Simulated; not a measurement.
**Run report: C2H5NO, nudged elastic band**

The run: nudged elastic band of C2H5NO. Method and program: RKS LDA/def2-SVP.

It belongs to a series of runs on one base structure; here: band between the two ends.

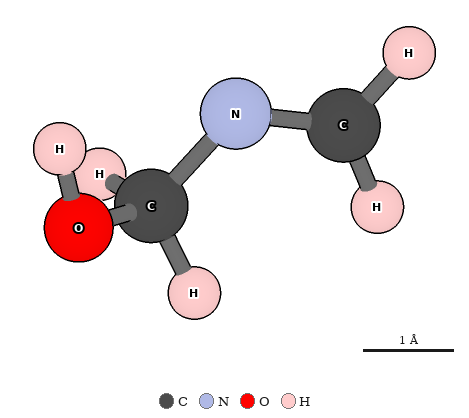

**Figure 1.** The structure as given in the input (ball-and-stick view, seen at a tilt).

Summary:

```csv
quantity,value
outcome,converged
"highest image above the start",3.252 eV
"highest image above the end",1.557 eV
hardware,"1 thread of Arm Neoverse V2, 24 GiB of memory available, shared host"
wall time,2.4 min
peak memory,0.25 GiB
```

Remarks:

Whether the highest image is a saddle point, and of what order, was not checked.

The input:
```yaml
crystal:
  periodic: [false, false, false]
  atoms:
    - { symbol: C, position_ang: [-1.505028, -0.135965, 0.08317] }
    - { symbol: "N", position_ang: [-0.350638, -0.595732, -0.149221] }
    - { symbol: C, position_ang: [0.773327, 0.284003, -0.155285] }
    - { symbol: O, position_ang: [1.847262, -0.281343, 0.503972] }
    - { symbol: H, position_ang: [-2.38585, -0.812935, 0.065539] }
    - { symbol: H, position_ang: [-1.697722, 0.945768, 0.312839] }
    - { symbol: H, position_ang: [0.55995, 1.273724, 0.331159] }
    - { symbol: H, position_ang: [0.988349, 0.498148, -1.241139] }
    - { symbol: H, position_ang: [1.85875, -1.221969, 0.231966] }
basis:
  gaussian: { orbitals: def2-SVP }
hamiltonian:
  xc: lda
neb:
  order_check: false
  images: 7
  f_tol: 0.03
  max_iterations: 60
  final_atoms:
    - { symbol: C, position_ang: [-1.69577698, 0.0140241, 0.6755855] }
    - { symbol: "N", position_ang: [-0.81581715, -0.24384445, -0.25087882] }
    - { symbol: C, position_ang: [0.55494007, 0.27285334, -0.35297276] }
    - { symbol: O, position_ang: [1.38142686, -0.193578, 0.64196397] }
    - { symbol: H, position_ang: [-1.06691327, -0.92954541, -0.98678636] }
    - { symbol: H, position_ang: [-1.19254377, 0.76967653, 1.35323171] }
    - { symbol: H, position_ang: [0.50423939, 1.37817216, -0.23891317] }
    - { symbol: H, position_ang: [0.91895389, 0.04321739, -1.39025755] }
    - { symbol: H, position_ang: [1.49989097, -1.15727665, 0.53202749] }
  initial_path:
    images:
      - { positions_ang: [[-1.505028, -0.135965, 0.08317], [-0.350638, -0.595732, -0.149221], [0.773327, 0.284003, -0.155285], [1.847262, -0.281343, 0.503972], [-2.38585, -0.812935, 0.065539], [-1.697722, 0.945768, 0.312839], [0.55995, 1.273724, 0.331159], [0.988349, 0.498148, -1.241139], [1.85875, -1.221969, 0.231966]] }
      - { positions_ang: [[-1.48412237, -0.13005607, 0.17409796], [-0.42467947, -0.53891115, -0.23751434], [0.7286543, 0.29653094, -0.21231132], [1.76726783, -0.25597489, 0.53776245], [-2.25277077, -0.83550126, -0.08023927], [-1.58224882, 0.87266885, 0.54815888], [0.54863999, 1.30676001, 0.19854088], [1.0444053, 0.4370099, -1.26333229], [1.74325401, -1.19882732, 0.31783704]] }
      - { positions_ang: [[-1.46321674, -0.12414715, 0.26502593], [-0.49872094, -0.4820903, -0.32580768], [0.68398159, 0.30905887, -0.26933764], [1.68727366, -0.23060679, 0.57155291], [-2.11969154, -0.85806752, -0.22601754], [-1.46677563, 0.79956969, 0.78347876], [0.53732998, 1.33979601, 0.06592277], [1.10046161, 0.37587181, -1.28552559], [1.62775801, -1.17568563, 0.40370809]] }
      - { positions_ang: [[-1.44231111, -0.11823822, 0.35595389], [-0.57276241, -0.42526945, -0.41410102], [0.63930889, 0.32158681, -0.32636396], [1.60727949, -0.20523868, 0.60534336], [-1.98661231, -0.88063377, -0.37179582], [-1.35130245, 0.72647054, 1.01879865], [0.52601997, 1.37283202, -0.06669535], [1.15651791, 0.31473371, -1.30771888], [1.51226202, -1.15254395, 0.48957913]] }
      - { positions_ang: [[-1.42140547, -0.11232929, 0.44688186], [-0.64680389, -0.3684486, -0.50239436], [0.59463619, 0.33411475, -0.38339028], [1.52728532, -0.17987058, 0.63913382], [-1.85353308, -0.90320003, -0.51757409], [-1.23582927, 0.65337139, 1.25411853], [0.51470996, 1.40586802, -0.19931347], [1.21257421, 0.25359561, -1.32991217], [1.39676603, -1.12940226, 0.57545018]] }
      - { positions_ang: [[-1.48999835, -0.08074094, 0.50405777], [-0.6890572, -0.33729757, -0.43951548], [0.58471216, 0.31879939, -0.3757859], [1.4908207, -0.18329743, 0.63984136], [-1.65687813, -0.90978638, -0.63487716], [-1.22500789, 0.68244767, 1.27889682], [0.51209232, 1.39894406, -0.20921339], [1.13916913, 0.20100106, -1.34499852], [1.42254726, -1.13637086, 0.5645945]] }
      - { positions_ang: [[-1.55859123, -0.0491526, 0.56123368], [-0.73131052, -0.30614653, -0.37663659], [0.57478813, 0.30348404, -0.36818152], [1.45435609, -0.18672429, 0.6405489], [-1.46022318, -0.91637272, -0.75218023], [-1.21418652, 0.71152396, 1.30367512], [0.50947468, 1.39202009, -0.21911332], [1.06576405, 0.1484065, -1.36008486], [1.4483285, -1.14333946, 0.55373883]] }
      - { positions_ang: [[-1.62718411, -0.01756425, 0.61840959], [-0.77356384, -0.27499549, -0.3137577], [0.5648641, 0.28816869, -0.36057714], [1.41789147, -0.19015114, 0.64125643], [-1.26356823, -0.92295907, -0.86948329], [-1.20336514, 0.74060025, 1.32845341], [0.50685703, 1.38509612, -0.22901325], [0.99235897, 0.09581195, -1.3751712], [1.47410973, -1.15030806, 0.54288316]] }
      - { positions_ang: [[-1.69577698, 0.0140241, 0.6755855], [-0.81581715, -0.24384445, -0.25087882], [0.55494007, 0.27285334, -0.35297276], [1.38142686, -0.193578, 0.64196397], [-1.06691327, -0.92954541, -0.98678636], [-1.19254377, 0.76967653, 1.35323171], [0.50423939, 1.37817216, -0.23891317], [0.91895389, 0.04321739, -1.39025755], [1.49989097, -1.15727665, 0.53202749]] }
```

Launched with:
```bash
dft run input.yaml --threads 1 --pin off --max-ram 2048MiB --backend cpu --events-out ev --progress --plain --runs-dir out
```

What the program printed:
```
Engine: dft, aarch64-unknown-linux-gnu
Functional definition: SPW92
  exchange = slater_x
  correlation = pw_c
921 factors; their error is unknown
mean field evaluation 1: about -5632.6057 eV, gradient 5.8e1 eV
mean field evaluation 2: about -5618.7028 eV, gradient 9.9e1 eV
mean field evaluation 4: about -5640.0692 eV, gradient 8.1e0 eV
mean field evaluation 8: about -5640.2070 eV, gradient 1.2e-1 eV
mean field evaluation 16: about -5640.1569 eV, gradient 2.4e-4 eV
mean field -5640.15694126 eV, -207.2719445557 hartree, gradient 6.5e-5 eV, S^2 0.000000; 0 other end points of the search recorded, 0 dependent functions left out
the calculation of the forces begins
reference -5640.15696715 eV, -207.2719455069 hartree; 16, 16 occupied and 65, 65 virtual orbitals, 921 factors
921 factors; their error is unknown
mean field evaluation 32: about -5638.4622 eV, gradient 2.8e-4 eV
mean field -5638.46219311 eV, -207.2096637098 hartree, gradient 3.1e-5 eV, S^2 0.000000; 0 other end points of the search recorded, 0 dependent functions left out
[... from here on the field's lines of each further geometry are left out, up to the last ...]
NEB iter   1: max|band force component| = 8.453e0 eV/Å  barrier→ = 3.8069 eV  barrier← = 2.1122 eV  Δτ_max = 0.2000 Å  (251 SCF iters)
NEB iter   2: max|band force component| = 2.246e0 eV/Å  barrier→ = 3.5115 eV  barrier← = 1.8168 eV  Δτ_max = 0.2000 Å  (237 SCF iters)
NEB iter   3: max|band force component| = 3.053e0 eV/Å  barrier→ = 3.1663 eV  barrier← = 1.4716 eV  Δτ_max = 0.0975 Å  (214 SCF iters)
NEB iter   4: max|band force component| = 1.765e0 eV/Å  barrier→ = 3.0715 eV  barrier← = 1.3767 eV  Δτ_max = 0.0492 Å  (212 SCF iters)
NEB iter   5: max|band force component| = 6.646e-1 eV/Å  barrier→ = 2.9937 eV  barrier← = 1.2990 eV  Δτ_max = 0.0339 Å  (218 SCF iters)
NEB iter   6: max|band force component| = 2.032e0 eV/Å  barrier→ = 3.0546 eV  barrier← = 1.3599 eV  CI = image 5  Δτ_max = 0.1014 Å  (218 SCF iters)
NEB iter   7: max|band force component| = 6.609e-1 eV/Å  barrier→ = 3.2999 eV  barrier← = 1.6051 eV  CI = image 5  Δτ_max = 0.0878 Å  (214 SCF iters)
NEB iter   8: max|band force component| = 5.439e-1 eV/Å  barrier→ = 3.3168 eV  barrier← = 1.6221 eV  CI = image 5  Δτ_max = 0.0952 Å  (215 SCF iters)
NEB iter   9: max|band force component| = 2.645e-1 eV/Å  barrier→ = 3.3017 eV  barrier← = 1.6069 eV  CI = image 5  Δτ_max = 0.1988 Å  (210 SCF iters)
NEB iter  10: max|band force component| = 2.849e-1 eV/Å  barrier→ = 3.2756 eV  barrier← = 1.5808 eV  CI = image 5  Δτ_max = 0.0998 Å  (224 SCF iters)
NEB iter  11: max|band force component| = 2.711e-1 eV/Å  barrier→ = 3.2657 eV  barrier← = 1.5709 eV  CI = image 5  Δτ_max = 0.0998 Å  (209 SCF iters)
NEB iter  12: max|band force component| = 3.263e-1 eV/Å  barrier→ = 3.2589 eV  barrier← = 1.5642 eV  CI = image 5  Δτ_max = 0.0500 Å  (202 SCF iters)
NEB iter  13: max|band force component| = 1.670e-1 eV/Å  barrier→ = 3.2563 eV  barrier← = 1.5615 eV  CI = image 5  Δτ_max = 0.0470 Å  (215 SCF iters)
NEB iter  14: max|band force component| = 1.853e-1 eV/Å  barrier→ = 3.2548 eV  barrier← = 1.5600 eV  CI = image 5  Δτ_max = 0.0231 Å  (209 SCF iters)
NEB iter  15: max|band force component| = 7.217e-2 eV/Å  barrier→ = 3.2537 eV  barrier← = 1.5589 eV  CI = image 5  Δτ_max = 0.0235 Å  (215 SCF iters)
NEB iter  16: max|band force component| = 4.810e-2 eV/Å  barrier→ = 3.2528 eV  barrier← = 1.5580 eV  CI = image 5  Δτ_max = 0.0135 Å  (215 SCF iters)
NEB iter  17: max|band force component| = 3.393e-2 eV/Å  barrier→ = 3.2522 eV  barrier← = 1.5575 eV  CI = image 5  Δτ_max = 0.0095 Å  (207 SCF iters)
the calculation of the forces begins
reference -5638.46874783 eV, -207.2099045913 hartree; 16, 16 occupied and 65, 65 virtual orbitals, 921 factors
921 factors; their error is unknown
mean field -5636.90491949 eV, -207.1524349598 hartree, gradient 2.7e-5 eV, S^2 0.000000; 1 other end points of the search recorded, 0 dependent functions left out
the calculation of the forces begins
reference -5636.90494475 eV, -207.1524358882 hartree; 16, 16 occupied and 65, 65 virtual orbitals, 921 factors
NEB iter  18: max|band force component| = 2.240e-2 eV/Å  barrier→ = 3.2520 eV  barrier← = 1.5573 eV  CI = image 5  Δτ_max = 0.0000 Å  (418 SCF iters)
```

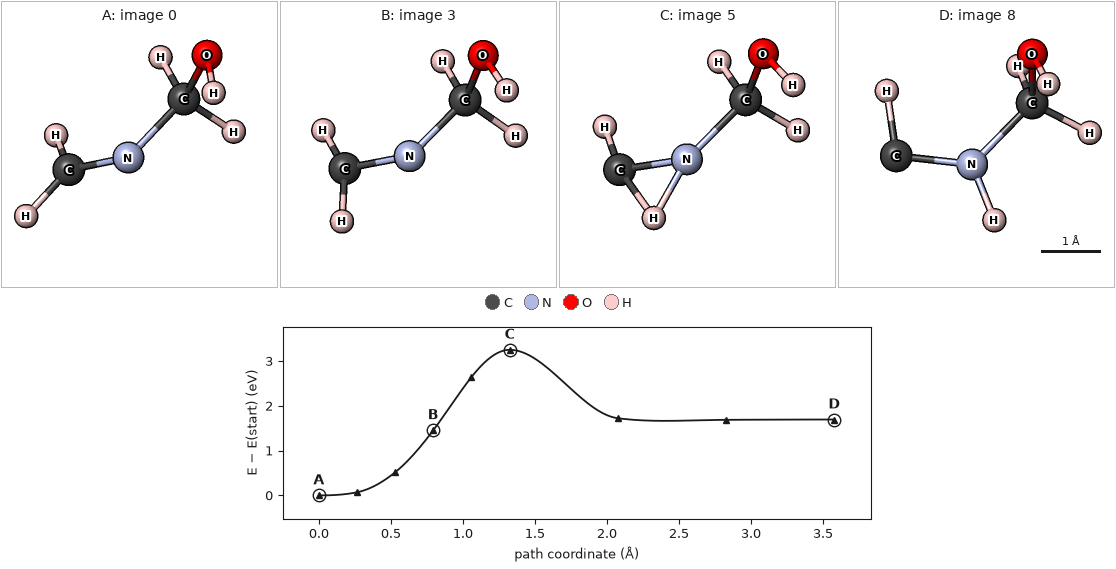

**Figure 2.** Images of the last band (counted from 0; ball-and-stick, seen at a tilt) above the energy along the path; the line is a cubic interpolation that uses the forces. The highest image is number 5, 3.252 eV above the start and 1.557 eV above the end (the climbing image); the end lies 1.695 eV above the start. The path is 3.58 Å long. The band converged in 18 iterations.

```
Total energy: -5636.90494475 eV, -207.1524358882 hartree
Atom 0 at    -1.739387     0.091392     0.331056 Å, force    -0.007755    -0.003016     0.000703 eV/Å
Atom 1 at    -0.612131    -0.418494    -0.098528 Å, force     0.016246     0.001526     0.006126 eV/Å
Atom 2 at     0.683331     0.233817    -0.190808 Å, force    -0.007176    -0.003797     0.001215 eV/Å
Atom 3 at     1.675202    -0.404400     0.512949 Å, force    -0.004089     0.001586    -0.009618 eV/Å
Atom 4 at    -1.566977    -1.099689    -0.281615 Å, force    -0.000510     0.003290    -0.004117 eV/Å
Atom 5 at    -1.701309     1.172665     0.685981 Å, force     0.001787     0.000655     0.000407 eV/Å
Atom 6 at     0.531725     1.253738     0.253885 Å, force     0.001137     0.000206     0.000322 eV/Å
Atom 7 at     0.917825     0.358610    -1.280291 Å, force     0.000057     0.001183    -0.001627 eV/Å
Atom 8 at     1.900121    -1.233939     0.050372 Å, force     0.000303    -0.001633     0.006590 eV/Å
Dipole moment:     0.347200    -0.094700    -0.370303 e Å
this run last wrote the band of iteration 18 to [file]
```

The last band as extended XYZ (Å, eV, eV/Å):
```
9
Properties=species:S:1:pos:R:3:forces:R:3 image=0 energy=-5640.15694
C    -1.5050   -0.1360    0.0832   -0.0040   0.0043  -0.0012
N    -0.3506   -0.5957   -0.1492    0.0060  -0.0059  -0.0154
C     0.7733    0.2840   -0.1553   -0.0010  -0.0023   0.0100
O     1.8473   -0.2813    0.5040    0.0035   0.0007  -0.0003
H    -2.3859   -0.8129    0.0655   -0.0036  -0.0012   0.0089
H    -1.6977    0.9458    0.3128   -0.0021   0.0011  -0.0031
H     0.5599    1.2737    0.3312    0.0011   0.0022   0.0010
H     0.9883    0.4981   -1.2411    0.0004   0.0006  -0.0006
H     1.8587   -1.2220    0.2320   -0.0004   0.0005   0.0006
9
Properties=species:S:1:pos:R:3:forces:R:3 image=1 energy=-5640.08676
C    -1.5232   -0.1074    0.1149    0.0755  -0.1739  -0.1156
N    -0.3703   -0.5302   -0.1754    0.0911  -0.1519  -0.0825
C     0.7786    0.2962   -0.1677    0.0492   0.0120  -0.0173
O     1.7936   -0.3019    0.5552    0.1309   0.0960  -0.0640
H    -2.3175   -0.8686    0.0001   -0.5194   0.2345   0.2556
H    -1.7694    0.9421    0.4535    0.0661  -0.2110  -0.1486
H     0.6072    1.3227    0.2549    0.0301  -0.0100   0.0779
H     1.0264    0.4163   -1.2599    0.1031   0.1914   0.0151
H     1.8630   -1.2154    0.2076   -0.0266   0.0130   0.0794
9
Properties=species:S:1:pos:R:3:forces:R:3 image=2 energy=-5639.63978
C    -1.5473   -0.0554    0.1625    0.4961  -0.4691  -0.3982
N    -0.3991   -0.4793   -0.1421    0.5052  -0.3222  -0.2376
C     0.7608    0.2919   -0.1704    0.2717   0.1675   0.0377
O     1.7519   -0.3272    0.5663    0.3962   0.2246  -0.0595
H    -2.1445   -0.9500   -0.0689   -1.9424   0.6266   0.7004
H    -1.7895    1.0098    0.5125   -0.1460  -0.7804  -0.3045
H     0.5953    1.3282    0.2216    0.2748   0.1705   0.1268
H     0.9861    0.3521   -1.2719    0.2434   0.3350   0.0301
H     1.8746   -1.2165    0.1735   -0.0990   0.0475   0.1049
9
Properties=species:S:1:pos:R:3:forces:R:3 image=3 energy=-5638.70076
C    -1.5956   -0.0144    0.2186    1.1656  -0.7901  -0.6940
N    -0.4480   -0.4469   -0.1178    1.1526  -0.2704  -0.3061
C     0.7306    0.2776   -0.1793    0.4378   0.3978   0.1169
O     1.7182   -0.3494    0.5529    0.4634   0.2299   0.0037
H    -1.9497   -1.0163   -0.1280   -3.2383   0.8083   1.0062
H    -1.7722    1.0787    0.5691   -0.4442  -1.0894  -0.3676
H     0.5668    1.3110    0.2140    0.3974   0.3633   0.1407
H     0.9492    0.3313   -1.2819    0.2050   0.3110   0.0354
H     1.8891   -1.2180    0.1355   -0.1393   0.0397   0.0648
9
Properties=species:S:1:pos:R:3:forces:R:3 image=4 energy=-5637.51356
C    -1.6655    0.0297    0.2760    1.1569  -0.9910  -0.7285
N    -0.5189   -0.4282   -0.1036    1.4214  -0.0740  -0.2337
C     0.7026    0.2566   -0.1870    0.3044   0.3937   0.1322
O     1.6940   -0.3752    0.5308    0.2894   0.1314   0.0280
H    -1.7538   -1.0612   -0.1961   -2.9703   0.8024   0.9205
H    -1.7392    1.1338    0.6298   -0.4864  -0.7905  -0.2808
H     0.5450    1.2841    0.2271    0.2935   0.3369   0.1065
H     0.9261    0.3379   -1.2853    0.0930   0.1784   0.0307
H     1.8980   -1.2238    0.0912   -0.1019   0.0127   0.0249
9
Properties=species:S:1:pos:R:3:forces:R:3 image=5 energy=-5636.90492
C    -1.7394    0.0914    0.3311   -0.0078  -0.0030   0.0007
N    -0.6121   -0.4185   -0.0985    0.0162   0.0015   0.0061
C     0.6833    0.2338   -0.1908   -0.0072  -0.0038   0.0012
O     1.6752   -0.4044    0.5129   -0.0041   0.0016  -0.0096
H    -1.5670   -1.0997   -0.2816   -0.0005   0.0033  -0.0041
H    -1.7013    1.1727    0.6860    0.0018   0.0007   0.0004
H     0.5317    1.2537    0.2539    0.0011   0.0002   0.0003
H     0.9178    0.3586   -1.2803    0.0001   0.0012  -0.0016
H     1.9001   -1.2339    0.0504    0.0003  -0.0016   0.0066
9
Properties=species:S:1:pos:R:3:forces:R:3 image=6 energy=-5638.43346
C    -1.8680    0.2332    0.4294   -0.1297   0.1437   0.0826
N    -0.7993   -0.3158   -0.0770   -0.1775   0.0900   0.0359
C     0.5747    0.2095   -0.1820   -0.1062  -0.0267   0.0015
O     1.5275   -0.4992    0.5144   -0.1458  -0.0650   0.0219
H    -0.9975   -1.2496   -0.4729    0.5612  -0.1627  -0.1529
H    -1.5523    1.2510    0.8046    0.1377   0.0954   0.0670
H     0.5007    1.2290    0.2643   -0.0364  -0.0126  -0.0322
H     0.8345    0.3269   -1.2665   -0.0763  -0.0717   0.0034
H     1.8680   -1.2313   -0.0313   -0.0269   0.0096  -0.0272
9
Properties=species:S:1:pos:R:3:forces:R:3 image=7 energy=-5638.46872
C    -1.7857    0.1271    0.5883   -0.0241   0.0132  -0.0218
N    -0.8060   -0.2741   -0.1726    0.0188   0.0053   0.0014
C     0.5545    0.2526   -0.2749    0.0075  -0.0025  -0.0001
O     1.4466   -0.3563    0.5797   -0.0075  -0.0034  -0.0171
H    -0.9664   -1.1170   -0.7558    0.0003  -0.0175   0.0155
H    -1.3834    1.0462    1.1149    0.0068  -0.0042   0.0127
H     0.4881    1.3244    0.0176   -0.0007  -0.0012   0.0068
H     0.8645    0.1918   -1.3517   -0.0016   0.0048   0.0029
H     1.6762   -1.2410    0.2375    0.0004   0.0054  -0.0003
9
Properties=species:S:1:pos:R:3:forces:R:3 image=8 energy=-5638.46219
C    -1.6958    0.0140    0.6756    0.0088  -0.0038   0.0154
N    -0.8158   -0.2438   -0.2509    0.0030   0.0004   0.0000
C     0.5549    0.2729   -0.3530   -0.0076  -0.0037  -0.0018
O     1.3814   -0.1936    0.6420   -0.0049  -0.0037  -0.0064
H    -1.0669   -0.9295   -0.9868   -0.0009   0.0106  -0.0041
H    -1.1925    0.7697    1.3532   -0.0056  -0.0025  -0.0143
H     0.5042    1.3782   -0.2389    0.0032   0.0010   0.0000
H     0.9190    0.0432   -1.3903   -0.0002  -0.0012   0.0036
H     1.4999   -1.1573    0.5320    0.0042   0.0029   0.0074
```
